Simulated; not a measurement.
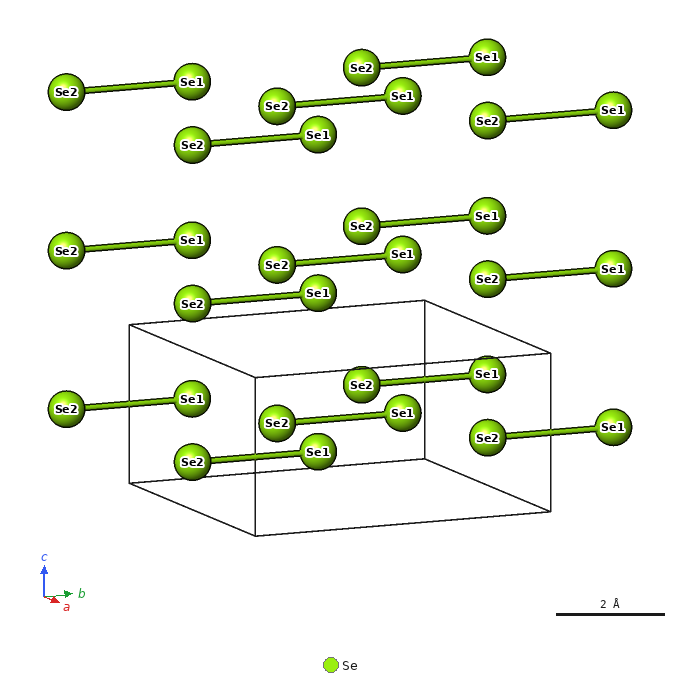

The structure as given in the input (ball-and-stick view of the cell 2 times as large as that of the calculation, set on its symmetry axes, repeated 1 × 1 × 3, seen slightly off an axis; atoms are numbered from 1 in the order of the input). Near neighbours in the crystal (not all of them lie inside the picture): Se has 1 Se at 2.55 Å.

# Se: geometry relaxation (part 1 of 2)

- system: Se (2 atoms in the cell)
- method: DFT PBE, scalar-relativistic, plane waves, PAW, no spin polarisation

The structure was made by a generator, so it may or may not be a known phase. Figures and captions count atoms from 1; the log counts them from 0 in places.

**The input**
```yaml
crystal:
  lattice:
    - [2.8840368, -2.99857596, 0.0]
    - [2.8840368, 2.99857596, 0.0]
    - [0.0, 0.0, 2.99636519]
  atoms:
    - { symbol: Se, position: [0.78723816, 0.21276184, 0.5] }
    - { symbol: Se, position: [0.21276184, 0.78723816, 0.5] }
basis:
  ecutwfc: 420
kpoints:
  mp_grid: { grid: [4, 4, 6] }
hamiltonian:
  xc: pbe
scf:
  occupations: { method: gaussian, width: 0.1 }
  lower_state_search: "off"
output:
  forces: true
  stress: true
  eigenvalues: true
relax:
  adjacent_minimum: "off"
  f_tol: 0.04
  max_steps: 70
  cell: { stress_tol: 0.4 }
```

Hardware: 1 thread of Arm Neoverse V2, 24 GiB of memory available, shared host.

Launched with:
```bash
dft run input.yaml --threads 1 --pin off --max-ram 2560MiB --backend cpu --events-out ev --progress --plain --runs-dir out
```

**Log**
```
Engine: dft, aarch64-unknown-linux-gnu
Pseudopotentials: kind: paw
Pseudopotential: Se, paw, valence charge 16, recommended cutoff 420 eV (normal), Se.paw
Functional definition: PBE
  parameter kappa = 0.804
  parameter beta = 0.06672455060314922
  exchange = pbe_x(kappa = kappa, mu = beta*pi^2/3)
  correlation = pbe_c(beta = beta)
Crystal: 2 atoms, lattice volume = 51.825 Å³
Basis set: ecut = 420 eV, 1005 PW (Γ), exchange–correlation on 60×60×48 points (8 copies of the dense FFT grid, shifted against one another)
Bands: 20, of which v1, the nominal top of the filled ones, is band 16 counted from 1 (15 counted from 0)
Symmetry: 8 space group operations
Space group: Cmmm (ITA 65), of the structure as read, at distance tolerance 3.7e-5 Å
k-points: 28 of 96
Non-local potential: Se, projectors of the file, l = 0: 2, l = 1: 2, l = 2: 3, l = 3: 1
PAW form: soft (Blöchl's): semilocal exchange-correlation on the pseudo side does not see the compensation charge
PAW one-centre angular grid: Se, 590 points (default); XC on 64 Gauss nodes
Initial density: superposition of atomic densities (neutral atoms: chi_scale 0, normalization atom), corrected by the library's trained network
Initial wavefunctions: pseudopotential atomic-orbital guess
Functional: x = pbe(κ = 0.804, μ = 0.2195149727645171), c = pbe(β = 0.06672455060314922)
SCF iter   1: F=—  HF=-10937.513713 eV  |F-HF|=—  |Δ(HF+E_count)|=         —  Δρ=1.73e-3  dr2=1.77e-3  ethr=1.77e-3  ⟨swp⟩=5.4  Hψ=2519  notcnv=0
preconditioner: auto → LDOS  [metal: Δε(μ)=0.031 eV  Ē_g=10.584 eV  σ=0.100 eV  W_gap=0.18  n_scr=10 (ndim 8)  ℏωp=17.9 eV  f_vac=0.059  D(μ)=2.34/eV (n_scr^D=18)  β→1.0]
SCF iter   2: F=—  HF=-10937.514320 eV  |F-HF|=—  |Δ(HF+E_count)|=   6.07e-4  Δρ=1.19e-3  dr2=8.91e-4  ethr=5.55e-6  ⟨swp⟩=2.0  Hψ=996  notcnv=0  defer=2
SCF iter   3: F=—  HF=-10937.514093 eV  |F-HF|=—  |Δ(HF+E_count)|=   2.27e-4  Δρ=2.68e-4  dr2=3.30e-5  ethr=2.78e-6  ⟨swp⟩=2.0  Hψ=713  notcnv=0  defer=2
SCF iter   4: F=—  HF=-10937.514140 eV  |F-HF|=—  |Δ(HF+E_count)|=   4.66e-5  Δρ=8.67e-5  dr2=6.44e-6  ethr=1.03e-7  ⟨swp⟩=2.0  Hψ=729  notcnv=0  defer=2
SCF iter   5: F=—  HF=-10937.514142 eV  |F-HF|=—  |Δ(HF+E_count)|=   2.25e-6  Δρ=3.16e-5  dr2=4.64e-7  ethr=2.01e-8  ⟨swp⟩=2.0  Hψ=715  notcnv=0  defer=2
SCF iter   6: F=-10937.514143 eV  HF=-10937.514143 eV  |F-HF|=1.72e-8  |Δ(HF+E_count)|=   9.15e-7  Δρ=8.60e-6  dr2=5.87e-8  ethr=3.13e-10  ⟨swp⟩=5.9  Hψ=2587  notcnv=0
SCF 1 converged in 6 iterations: F = -10937.514143 eV  dr2 = 5.87e-8
  greatest PAW one-centre occupation: 1.000 electrons in one spin orbital (limit 2), on the Se atom at site 1 (counted from 0), in its partial waves of l = 2
relax step   1: F+E_penalty+E_count = -10937.51414281 eV  Δ(F+E_penalty+E_count) = +0.000e0 eV  max|allowed force component| = 6.456e-2 eV/Å  Δτ_max = 0.0000 Å  P = -2.938 GPa  Ω = 51.825 Å³  (6 SCF iters, dr2 threshold 1.00e-7 eV, accepted)
Crystal: 2 atoms, lattice volume = 48.499 Å³
Basis set: ecut = 420 eV, 945 PW (Γ), exchange–correlation on 60×60×48 points (8 copies of the dense FFT grid, shifted against one another)
Initial density: handed on by an earlier stage of this run
Initial wavefunctions: those handed on with the density
iter 1 solved again at ethr=1.04e-5 eV; its pass at ethr=3.10e-3 eV (dr2=3.32e-3 eV) is discarded
SCF iter   1: F=—  HF=-10937.635650 eV  |F-HF|=—  |Δ(HF+E_count)|=         —  Δρ=2.51e-3  dr2=3.58e-3  ethr=1.04e-5  ⟨swp⟩=2.0  Hψ=3686  notcnv=0
preconditioner: auto → LDOS  [insulator: Δε(μ)=0.190 eV  Ē_g=10.827 eV  σ=0.100 eV  W_gap=0.57  n_scr=10 (ndim 8)  ℏωp=18.5 eV  f_vac=0.036  D(μ)=1.89/eV (n_scr^D=18)  ε∞_Penn≈3.9  β→1.0]
SCF iter   2: F=—  HF=-10937.634933 eV  |F-HF|=—  |Δ(HF+E_count)|=   7.17e-4  Δρ=1.10e-3  dr2=5.29e-4  ethr=1.04e-5  ⟨swp⟩=2.0  Hψ=785  notcnv=0
SCF iter   3: F=—  HF=-10937.634990 eV  |F-HF|=—  |Δ(HF+E_count)|=   5.67e-5  Δρ=2.47e-4  dr2=4.91e-5  ethr=1.65e-6  ⟨swp⟩=2.8  Hψ=951  notcnv=0
SCF iter   4: F=—  HF=-10937.634987 eV  |F-HF|=—  |Δ(HF+E_count)|=   2.49e-6  Δρ=1.08e-4  dr2=6.27e-6  ethr=1.54e-7  ⟨swp⟩=2.6  Hψ=996  notcnv=0
SCF iter   5: F=-10937.634989 eV  HF=-10937.634989 eV  |F-HF|=2.17e-7  |Δ(HF+E_count)|=   1.71e-6  Δρ=1.89e-5  dr2=1.42e-7  ethr=6.25e-10  ⟨swp⟩=5.0  Hψ=3094  notcnv=0
SCF 2 converged in 5 iterations: F = -10937.634989 eV  dr2 = 1.42e-7
relax step   2: F+E_penalty+E_count = -10937.63498902 eV  Δ(F+E_penalty+E_count) = -1.208e-1 eV  max|allowed force component| = 4.276e-1 eV/Å  Δτ_max = 0.0561 Å  P = -1.049 GPa  Ω = 48.499 Å³  energy of the carried Pulay correction = +1.710e-4 eV  (5 SCF iters, dr2 threshold 2.00e-7 eV, accepted)
Crystal: 2 atoms, lattice volume = 46.518 Å³
Basis set: ecut = 420 eV, 913 PW (Γ), exchange–correlation on 60×60×48 points (8 copies of the dense FFT grid, shifted against one another)
iter 1 solved again at ethr=2.32e-5 eV; its pass at ethr=3.10e-3 eV (dr2=7.41e-3 eV) is discarded
SCF iter   1: F=—  HF=-10937.770427 eV  |F-HF|=—  |Δ(HF+E_count)|=         —  Δρ=4.53e-3  dr2=8.52e-3  ethr=2.32e-5  ⟨swp⟩=2.0  Hψ=3807  notcnv=0
preconditioner: auto → LDOS  [insulator: Δε(μ)=0.198 eV  Ē_g=10.973 eV  σ=0.100 eV  W_gap=0.57  n_scr=10 (ndim 8)  ℏωp=18.9 eV  f_vac=0.028  D(μ)=1.18/eV (n_scr^D=6)  ε∞_Penn≈4.0  β→1.0]
SCF iter   2: F=—  HF=-10937.767875 eV  |F-HF|=—  |Δ(HF+E_count)|=   2.55e-3  Δρ=1.00e-3  dr2=3.93e-4  ethr=2.32e-5  ⟨swp⟩=2.0  Hψ=774  notcnv=0
SCF iter   3: F=—  HF=-10937.767807 eV  |F-HF|=—  |Δ(HF+E_count)|=   6.79e-5  Δρ=1.08e-4  dr2=5.65e-6  ethr=1.23e-6  ⟨swp⟩=2.0  Hψ=725  notcnv=0
SCF iter   4: F=—  HF=-10937.767825 eV  |F-HF|=—  |Δ(HF+E_count)|=   1.74e-5  Δρ=5.30e-5  dr2=2.26e-6  ethr=6.25e-10  ⟨swp⟩=9.0  Hψ=3593  notcnv=0
SCF iter   5: F=-10937.767824 eV  HF=-10937.767824 eV  |F-HF|=3.87e-8  |Δ(HF+E_count)|=   9.05e-7  Δρ=1.30e-5  dr2=6.86e-8  ethr=6.25e-10  ⟨swp⟩=4.0  Hψ=2992  notcnv=0
SCF 3 converged in 5 iterations: F = -10937.767824 eV  dr2 = 6.86e-8
relax step   3: F+E_penalty+E_count = -10937.76782394 eV  Δ(F+E_penalty+E_count) = -1.328e-1 eV  max|allowed force component| = 5.528e-1 eV/Å  Δτ_max = 0.0874 Å  P = -0.318 GPa  Ω = 46.518 Å³  energy of the carried Pulay correction = +2.796e-4 eV  (5 SCF iters, dr2 threshold 2.00e-7 eV, accepted)
Crystal: 2 atoms, lattice volume = 44.525 Å³
Basis set: ecut = 420 eV, 845 PW (Γ), exchange–correlation on 60×60×48 points (8 copies of the dense FFT grid, shifted against one another)
iter 1 solved again at ethr=5.16e-5 eV; its pass at ethr=3.10e-3 eV (dr2=1.65e-2 eV) is discarded
SCF iter   1: F=—  HF=-10937.674540 eV  |F-HF|=—  |Δ(HF+E_count)|=         —  Δρ=8.00e-3  dr2=1.63e-2  ethr=5.16e-5  ⟨swp⟩=1.4  Hψ=3807  notcnv=0
preconditioner: auto → LDOS  [metal: Δε(μ)=0.070 eV  Ē_g=11.253 eV  σ=0.100 eV  W_gap=0.38  n_scr=10 (ndim 8)  ℏωp=19.3 eV  f_vac=0.025  D(μ)=2.30/eV (n_scr^D=22)  β→1.0]
SCF iter   2: F=—  HF=-10937.676027 eV  |F-HF|=—  |Δ(HF+E_count)|=   1.49e-3  Δρ=2.72e-3  dr2=5.18e-3  ethr=5.10e-5  ⟨swp⟩=3.0  Hψ=1101  notcnv=0
SCF iter   3: F=—  HF=-10937.674476 eV  |F-HF|=—  |Δ(HF+E_count)|=   1.55e-3  Δρ=1.12e-3  dr2=4.85e-4  ethr=1.62e-5  ⟨swp⟩=3.0  Hψ=1078  notcnv=0
SCF iter   4: F=—  HF=-10937.674537 eV  |F-HF|=—  |Δ(HF+E_count)|=   6.13e-5  Δρ=2.84e-4  dr2=2.76e-5  ethr=1.52e-6  ⟨swp⟩=2.4  Hψ=816  notcnv=0
SCF iter   5: F=—  HF=-10937.674561 eV  |F-HF|=—  |Δ(HF+E_count)|=   2.32e-5  Δρ=6.94e-5  dr2=1.43e-6  ethr=8.64e-8  ⟨swp⟩=2.4  Hψ=996  notcnv=0
SCF iter   6: F=-10937.674562 eV  HF=-10937.674562 eV  |F-HF|=1.07e-7  |Δ(HF+E_count)|=   1.60e-6  Δρ=1.50e-5  dr2=1.16e-7  ethr=6.25e-10  ⟨swp⟩=7.2  Hψ=3100  notcnv=0
SCF 4 converged in 6 iterations: F = -10937.674562 eV  dr2 = 1.16e-7
relax step   4: F+E_penalty+E_count = -10937.67456205 eV  Δ(F+E_penalty+E_count) = +9.326e-2 eV  max|allowed force component| = 8.832e-1 eV/Å  Δτ_max = 0.1943 Å  P = +4.305 GPa  Ω = 44.525 Å³  energy of the carried Pulay correction = +3.944e-4 eV  (6 SCF iters, dr2 threshold 2.00e-7 eV, rejected (line search))
Crystal: 2 atoms, lattice volume = 46.444 Å³
Basis set: ecut = 420 eV, 917 PW (Γ), exchange–correlation on 60×60×48 points (8 copies of the dense FFT grid, shifted against one another)
iter 1 solved again at ethr=4.06e-5 eV; its pass at ethr=3.10e-3 eV (dr2=1.30e-2 eV) is discarded
SCF iter   1: F=—  HF=-10937.781865 eV  |F-HF|=—  |Δ(HF+E_count)|=         —  Δρ=6.38e-3  dr2=1.28e-2  ethr=4.06e-5  ⟨swp⟩=2.0  Hψ=3740  notcnv=0
preconditioner: auto → LDOS  [insulator: Δε(μ)=0.189 eV  Ē_g=10.936 eV  σ=0.100 eV  W_gap=0.55  n_scr=10 (ndim 8)  ℏωp=18.9 eV  f_vac=0.032  D(μ)=0.77/eV (n_scr^D=4)  ε∞_Penn≈4.0  β→1.0]
SCF iter   2: F=—  HF=-10937.781144 eV  |F-HF|=—  |Δ(HF+E_count)|=   7.21e-4  Δρ=1.57e-3  dr2=1.33e-3  ethr=4.01e-5  ⟨swp⟩=3.0  Hψ=1095  notcnv=0
SCF iter   3: F=—  HF=-10937.780630 eV  |F-HF|=—  |Δ(HF+E_count)|=   5.13e-4  Δρ=5.39e-4  dr2=2.72e-4  ethr=4.17e-6  ⟨swp⟩=2.0  Hψ=1013  notcnv=0
SCF iter   4: F=—  HF=-10937.780511 eV  |F-HF|=—  |Δ(HF+E_count)|=   1.19e-4  Δρ=8.24e-5  dr2=1.85e-6  ethr=8.49e-7  ⟨swp⟩=2.0  Hψ=1007  notcnv=0
SCF iter   5: F=—  HF=-10937.780495 eV  |F-HF|=—  |Δ(HF+E_count)|=   1.66e-5  Δρ=2.38e-5  dr2=2.47e-7  ethr=5.79e-9  ⟨swp⟩=2.0  Hψ=1007  notcnv=0
SCF iter   6: F=—  HF=-10937.780495 eV  |F-HF|=—  |Δ(HF+E_count)|=   7.67e-9  Δρ=6.19e-6  dr2=8.04e-9  ethr=7.73e-10  ⟨swp⟩=2.0  Hψ=1007  notcnv=0
SCF iter   7: F=-10937.780495 eV  HF=-10937.780495 eV  |F-HF|=4.18e-10  |Δ(HF+E_count)|=   1.55e-8  Δρ=9.32e-7  dr2=2.61e-10  ethr=4.00e-12  ⟨swp⟩=5.1  Hψ=2327  notcnv=0
SCF 5 converged in 7 iterations: F = -10937.780495 eV  dr2 = 2.61e-10
relax step   5: F+E_penalty+E_count = -10937.78049481 eV  Δ(F+E_penalty+E_count) = -1.267e-2 eV  max|allowed force component| = 6.667e-2 eV/Å  Δτ_max = 0.0657 Å  P = -1.055 GPa  Ω = 46.444 Å³  energy of the carried Pulay correction = +2.837e-4 eV  (7 SCF iters, accepted)
Crystal: 2 atoms, lattice volume = 46.501 Å³
iter 1 solved again at ethr=1.43e-6 eV; its pass at ethr=3.10e-3 eV (dr2=4.57e-4 eV) is discarded
SCF iter   1: F=—  HF=-10937.805431 eV  |F-HF|=—  |Δ(HF+E_count)|=         —  Δρ=9.11e-4  dr2=3.74e-4  ethr=1.43e-6  ⟨swp⟩=3.0  Hψ=3985  notcnv=0
preconditioner: auto → LDOS  [insulator: Δε(μ)=0.193 eV  Ē_g=10.947 eV  σ=0.100 eV  W_gap=0.52  n_scr=10 (ndim 8)  ℏωp=18.9 eV  f_vac=0.031  D(μ)=1.20/eV (n_scr^D=6)  ε∞_Penn≈4.0  β→1.0]
SCF iter   2: F=—  HF=-10937.805415 eV  |F-HF|=—  |Δ(HF+E_count)|=   1.60e-5  Δρ=3.06e-4  dr2=3.53e-5  ethr=1.17e-6  ⟨swp⟩=2.0  Hψ=726  notcnv=0
SCF iter   3: F=—  HF=-10937.805389 eV  |F-HF|=—  |Δ(HF+E_count)|=   2.58e-5  Δρ=4.34e-5  dr2=7.55e-7  ethr=1.10e-7  ⟨swp⟩=2.0  Hψ=904  notcnv=0
SCF iter   4: F=-10937.805390 eV  HF=-10937.805390 eV  |F-HF|=1.44e-7  |Δ(HF+E_count)|=   7.58e-7  Δρ=1.42e-5  dr2=1.61e-7  ethr=6.25e-10  ⟨swp⟩=7.0  Hψ=3073  notcnv=0
SCF 6 converged in 4 iterations: F = -10937.805390 eV  dr2 = 1.61e-7
relax step   6: F+E_penalty+E_count = -10937.80538969 eV  Δ(F+E_penalty+E_count) = -2.489e-2 eV  max|allowed force component| = 2.808e-2 eV/Å  Δτ_max = 0.0098 Å  P = -0.936 GPa  Ω = 46.501 Å³  energy of the carried Pulay correction = +2.805e-4 eV  (4 SCF iters, dr2 threshold 2.00e-7 eV, accepted)
Crystal: 2 atoms, lattice volume = 45.034 Å³
Basis set: ecut = 420 eV, 873 PW (Γ), exchange–correlation on 60×60×48 points (8 copies of the dense FFT grid, shifted against one another)
iter 1 solved again at ethr=1.17e-6 eV; its pass at ethr=3.10e-3 eV (dr2=3.74e-4 eV) is discarded
SCF iter   1: F=—  HF=-10937.804824 eV  |F-HF|=—  |Δ(HF+E_count)|=         —  Δρ=8.03e-4  dr2=3.78e-4  ethr=1.17e-6  ⟨swp⟩=2.4  Hψ=3540  notcnv=0
preconditioner: auto → LDOS  [insulator: Δε(μ)=0.277 eV  Ē_g=11.097 eV  σ=0.100 eV  W_gap=0.58  n_scr=10 (ndim 8)  ℏωp=19.2 eV  f_vac=0.024  D(μ)=1.18/eV (n_scr^D=6)  ε∞_Penn≈4.0  β→1.0]
SCF iter   2: F=—  HF=-10937.804777 eV  |F-HF|=—  |Δ(HF+E_count)|=   4.70e-5  Δρ=1.85e-4  dr2=1.03e-5  ethr=1.17e-6  ⟨swp⟩=2.0  Hψ=1006  notcnv=0
SCF iter   3: F=—  HF=-10937.804763 eV  |F-HF|=—  |Δ(HF+E_count)|=   1.42e-5  Δρ=7.69e-5  dr2=3.75e-6  ethr=3.21e-8  ⟨swp⟩=2.0  Hψ=1006  notcnv=0
SCF iter   4: F=-10937.804755 eV  HF=-10937.804755 eV  |F-HF|=1.95e-7  |Δ(HF+E_count)|=   8.58e-6  Δρ=1.95e-5  dr2=1.09e-7  ethr=6.25e-10  ⟨swp⟩=5.1  Hψ=3501  notcnv=0
SCF 7 converged in 4 iterations: F = -10937.804755 eV  dr2 = 1.09e-7
relax step   7: F+E_penalty+E_count = -10937.80475479 eV  Δ(F+E_penalty+E_count) = +6.349e-4 eV  max|allowed force component| = 2.833e-3 eV/Å  Δτ_max = 0.0040 Å  P = +1.217 GPa  Ω = 45.034 Å³  energy of the carried Pulay correction = +3.645e-4 eV  (4 SCF iters, dr2 threshold 2.00e-7 eV, rejected (line search))
Crystal: 2 atoms, lattice volume = 45.868 Å³
Basis set: ecut = 420 eV, 889 PW (Γ), exchange–correlation on 60×60×48 points (8 copies of the dense FFT grid, shifted against one another)
iter 1 solved again at ethr=5.06e-7 eV; its pass at ethr=3.10e-3 eV (dr2=1.62e-4 eV) is discarded
```

Cost: the PBE cell relaxation behind this (2 atoms in its input) took 14 s (wall time) on one thread of Arm Neoverse V2. The machine was shared, so the time is rough. The program was a development build.
